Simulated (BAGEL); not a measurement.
# C2H3ClSi (SMILES ClC1=C[SiH2]1) at HF/3-21G (density fitting with qzvpp-jkfit)

What is the energy change on altering one bond length of C2H3ClSi at HF/3-21G (density fitting with qzvpp-jkfit)? 

Program for the calculation: BAGEL 1.2.2.

**1. Starting point**

C2H3ClSi: 7 atoms, total charge 0, spin state singlet. SMILES: `ClC1=C[SiH2]1`. The shape is that of a PBE0-D4/def2-TZVP optimisation.

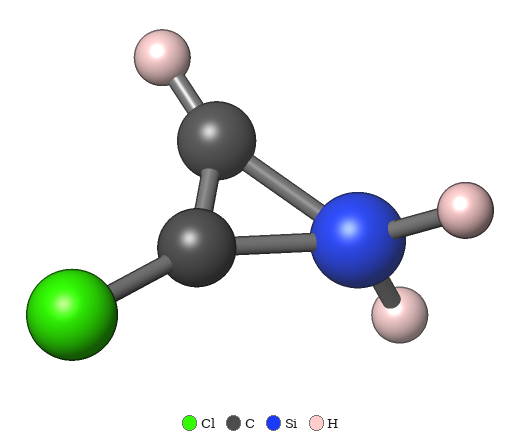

The structure, seen from a chosen angle (chlorine green, carbon dark grey, silicon blue, hydrogen pink).

**2. A single-point energy at HF/3-21G (density fitting with qzvpp-jkfit)**

input.json reads:

```json
{ "bagel": [

{
  "title": "molecule",
  "basis": "3-21g",
  "df_basis": "qzvpp-jkfit",
  "angstrom": true,
  "geometry": [
    { "atom": "Cl", "xyz": [   -1.169200,   -2.293300,    0.411500 ] },
    { "atom": "C", "xyz": [   -0.358000,   -0.819900,    0.163200 ] },
    { "atom": "C", "xyz": [    0.836800,   -0.330000,    0.466700 ] },
    { "atom": "Si", "xyz": [   -0.185900,    0.871600,   -0.438900 ] },
    { "atom": "H", "xyz": [    1.727500,   -0.673800,    0.975600 ] },
    { "atom": "H", "xyz": [   -0.837800,    2.011300,    0.248800 ] },
    { "atom": "H", "xyz": [    0.047800,    1.166200,   -1.872600 ] }
  ]
},
{
  "title": "hf"
},
{
  "title": "print",
  "file": "orbitals.molden",
  "orbitals": true
}

]}
```

On the command line:

```console
$ BAGEL_NUM_THREADS=1 BAGEL input.json > input.out
```

The program printed:

```text
* using 1 threads per process

  ===============================================================
  ===============================================================

  *** Geometry ***

  { "atom" : "Cl", "xyz" : [     -2.209468,     -4.333709,      0.777622 ] },
  { "atom" : "C", "xyz" : [     -0.676522,     -1.549386,      0.308403 ] },
  { "atom" : "C", "xyz" : [      1.581323,     -0.623610,      0.881935 ] },
  { "atom" : "Si", "xyz" : [     -0.351300,      1.647085,     -0.829401 ] },
  { "atom" : "H", "xyz" : [      3.264502,     -1.273297,      1.843617 ] },
  { "atom" : "H", "xyz" : [     -1.583213,      3.800806,      0.470164 ] },
  { "atom" : "H", "xyz" : [      0.090329,      2.203799,     -3.538701 ] },

  Number of auxiliary basis functions:      460

  Since a DF basis is specified, we compute 2- and 3-index integrals:
    o Being stored without compression. Storage requirement is 0.009 GB

  Number of basis functions:       50
  Number of electrons      :       46

    * METHOD: MOLECULE                             0.15

  *** RHF ***

  === Nuclear Repulsion ===
   179.9223186299

      * DIIS with orbital gradients will be used.

  === RHF iteration (3-21g) ===
      0       -821.57771833          0.01260323           0.03
      1       -821.62832933          0.00524597           0.03
      2       -821.63514867          0.00186028           0.03
      3       -821.63637572          0.00050585           0.03
      4       -821.63647989          0.00014004           0.03
      5       -821.63649814          0.00004622           0.03
      6       -821.63649995          0.00002321           0.03
      7       -821.63650032          0.00000887           0.03
      8       -821.63650039          0.00000242           0.03
      9       -821.63650040          0.00000123           0.03
     10       -821.63650040          0.00000045           0.03
     11       -821.63650040          0.00000014           0.03
     12       -821.63650040          0.00000004           0.03
     13       -821.63650040          0.00000002           0.03
     14       -821.63650040          0.00000001           0.03
    * SCF iteration converged.

    * Permanent dipole moment:
           (   -0.415281,    -0.714101,     0.111100) a.u.

    * METHOD: HF                                   0.57

    * METHOD: PRINT                                0.01

  ===============================================================
```

Run time: 0.86 s. Hardware: 1 thread of Arm Neoverse V1, shared host; peak memory 0.083 GiB.

**3. The distorted shape**

hf.json reads:

```json
{ "bagel": [

{
  "title": "molecule",
  "basis": "3-21g",
  "df_basis": "qzvpp-jkfit",
  "angstrom": true,
  "geometry": [
    { "atom": "Cl", "xyz": [      -1.881732,      -2.018271,       0.004396 ] },
    { "atom": "C", "xyz": [      -1.070532,      -0.544871,      -0.243904 ] },
    { "atom": "C", "xyz": [       0.124268,      -0.054971,       0.059596 ] },
    { "atom": "Si", "xyz": [      -0.898432,       1.146629,      -0.846004 ] },
    { "atom": "H", "xyz": [       1.727500,      -0.673800,       0.975600 ] },
    { "atom": "H", "xyz": [      -1.550332,       2.286329,      -0.158304 ] },
    { "atom": "H", "xyz": [      -0.664732,       1.441229,      -2.279704 ] }
  ]
},

{
  "title": "hf"
},

{
  "title": "print",
  "file": "orbitals.molden",
  "orbitals": true
}

]}
```

On the command line:

```console
$ BAGEL_NUM_THREADS=1 BAGEL hf.json > hf.out
```

The program printed:

```text
* using 1 threads per process

  ===============================================================
  ===============================================================

  *** Geometry ***

  { "atom" : "Cl", "xyz" : [     -3.555958,     -3.813979,      0.008307 ] },
  { "atom" : "C", "xyz" : [     -2.023012,     -1.029657,     -0.460912 ] },
  { "atom" : "C", "xyz" : [      0.234832,     -0.103880,      0.112620 ] },
  { "atom" : "Si", "xyz" : [     -1.697790,      2.166815,     -1.598716 ] },
  { "atom" : "H", "xyz" : [      3.264502,     -1.273297,      1.843617 ] },
  { "atom" : "H", "xyz" : [     -2.929703,      4.320536,     -0.299151 ] },
  { "atom" : "H", "xyz" : [     -1.256161,      2.723528,     -4.308016 ] },

  Number of auxiliary basis functions:      460

  Since a DF basis is specified, we compute 2- and 3-index integrals:
    o Being stored without compression. Storage requirement is 0.009 GB

  Number of basis functions:       50
  Number of electrons      :       46

    * METHOD: MOLECULE                             0.16

  *** RHF ***

  === Nuclear Repulsion ===
   177.1897392063

      * DIIS with orbital gradients will be used.

  === RHF iteration (3-21g) ===
      0       -821.41956852          0.01206916           0.03
      1       -821.47083812          0.00570900           0.03
      2       -821.47911775          0.00234496           0.03
      3       -821.48097695          0.00057621           0.03
      4       -821.48112635          0.00012505           0.03
      5       -821.48113988          0.00002791           0.03
      6       -821.48114034          0.00001300           0.03
      7       -821.48114041          0.00000397           0.03
      8       -821.48114042          0.00000157           0.03
      9       -821.48114042          0.00000081           0.03
     10       -821.48114042          0.00000037           0.03
     11       -821.48114042          0.00000017           0.03
     12       -821.48114042          0.00000005           0.03
     13       -821.48114042          0.00000002           0.03
     14       -821.48114042          0.00000001           0.03
    * SCF iteration converged.

    * Permanent dipole moment:
           (   -0.142813,    -0.791471,     0.255676) a.u.

    * METHOD: HF                                   0.56

    * METHOD: PRINT                                0.01

  ===============================================================
```

Run time: 0.89 s. Hardware: 1 thread of Arm Neoverse V1, shared host; peak memory 0.083 GiB.

**4. Results**

Level: HF/3-21G (density fitting with qzvpp-jkfit).

| quantity | value |
| --- | --- |
| first shape: total energy | -821.63650 Eh |
| first shape: dipole moment | 2.12 D |
| first shape: HOMO energy | -10.23 eV |
| first shape: LUMO energy | 3.11 eV |
| first shape: HOMO–LUMO gap | 13.35 eV |
| distorted shape: total energy | -821.48114 Eh |
| distorted shape: dipole moment | 2.15 D |
| distorted shape: HOMO energy | -9.79 eV |
| distorted shape: LUMO energy | 1.08 eV |
| distorted shape: HOMO–LUMO gap | 10.88 eV |
| energy change with the C3–H5 bond stretched from 1.082 to 1.947 Å | 4.228 eV |

What this shows: With the C3–H5 bond stretched from 1.082 to 1.947 Å the energy rises by 4.23 eV (408 kJ/mol). The first shape isn't relaxed at this level, so the change isn't measured from a minimum. A restricted reference can't describe the breaking bond well at this length.
